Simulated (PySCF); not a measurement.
# C5H13NOSi2: what the fields show

Input

```
{"job": {"kind": "nmr", "xc": "PBE0", "basis": "pcSseg-1"}, "charge": 0, "multiplicity": 1}
O     -1.332614     1.142590     1.584481
C     -1.791945     1.130175     0.473710
C     -1.875836    -0.088052    -0.387294
C     -1.804231    -1.347589     0.472856
Si     0.020261    -1.435781     1.012996
C      0.634080    -0.338636    -0.448656
N      1.281488     0.897483    -0.059637
Si     2.979068     1.124244    -0.084442
C     -0.626268    -0.066622    -1.292304
H     -2.148139     2.064179    -0.003037
H     -2.780995    -0.040038    -1.001591
H     -2.510696    -1.286336     1.297913
H     -2.079490    -2.212774    -0.129220
H      0.332713    -0.892328     2.327058
H      0.535848    -2.804611     0.877222
H      1.355836    -0.871224    -1.072960
H      0.760774     1.391769     0.647976
H      3.158556     2.546884     0.193411
H      3.405760     0.752599    -1.435995
H      3.749331     0.318882     0.878702
H     -0.532603     0.888884    -1.813074
H     -0.741309    -0.854312    -2.038963
```

Launched as:

```sh
OMP_NUM_THREADS=1 python probes_run.py task.json out
```

Geometry: GFN2-xTB.

Level of theory: PySCF, PBE0/pcSseg-1, SCF density, gas phase, non-relativistic.

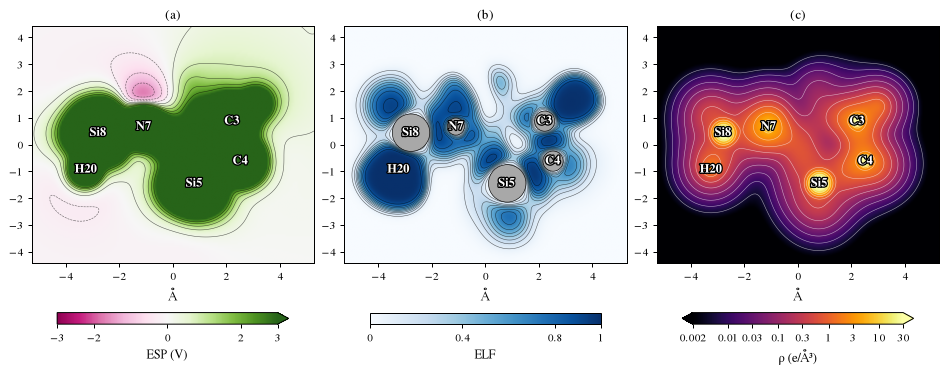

Figure 1. (a) electrostatic potential; (b) electron localisation function; (c) total electron density on the plane of atoms C3, C4 and Si5. Grey discs cover the atomic cores in the ELF map.

Question: Read the bonding off the picture.

Answer:
- The plane passes through C, Si, N and H nuclei.
- Si–N (1.71 Å): the density is about 1.1 e/Å³ at the midpoint; the ELF peaks at about 0.90 between the atoms: a shared but strongly polarised pair.
- C–Si (1.90 Å): ρ is about 0.92 e/Å³ halfway; the ELF peaks at about 0.95 between the atoms (a shared electron pair).
- C–C (1.53 Å): ρ is about 1.6 e/Å³ halfway; the ELF peaks at about 0.95 between the atoms, as expected for a covalent bond.
- The ELF also peaks beside N7, away from the bonds: lone-pair regions.
- In this plane, outside the dense part of the molecule, the potential is most negative (−1.7 V) near N7.

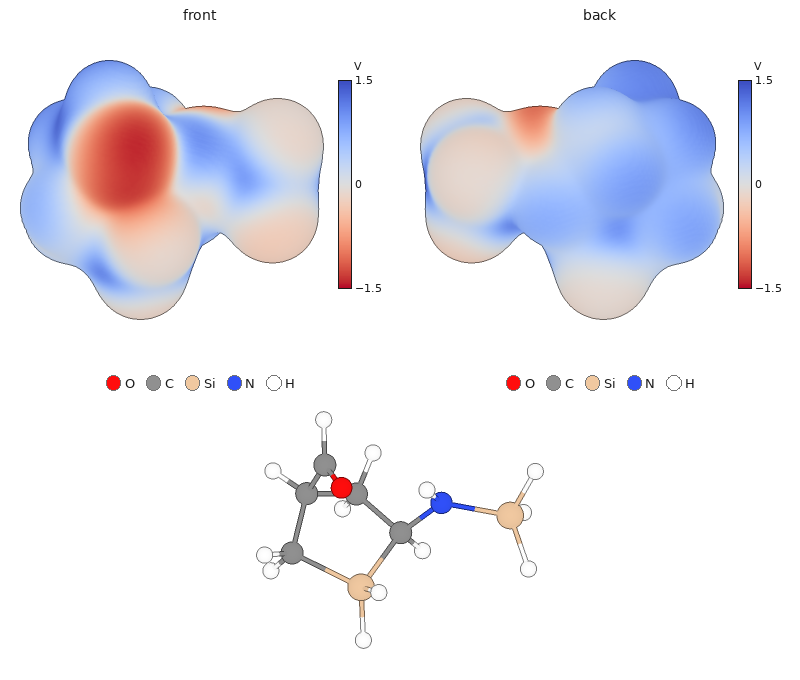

Figure 2. The molecular electrostatic potential painted on the density surface at 0.002 e/bohr³, seen from the front and from behind; red is negative and blue positive. The bare structure is drawn below in the same view.

Question: Describe the electrostatic potential map.

Answer: The most negative region (about −1.4 V) lies over O1, the most positive (about +1.2 V) over C2 and Si8. O1 is a likely acceptor of a hydrogen bond.

Question: What dipole moment does the calculation give?

Answer: Its dipole moment is 2.64 D.

The PBE0/pcSseg-1 NMR shielding run behind this (22 atoms in its input) needed 1.7 min of wall time on one thread of Arm Neoverse N1, with a peak memory of 1 GiB. The host was shared with other jobs.
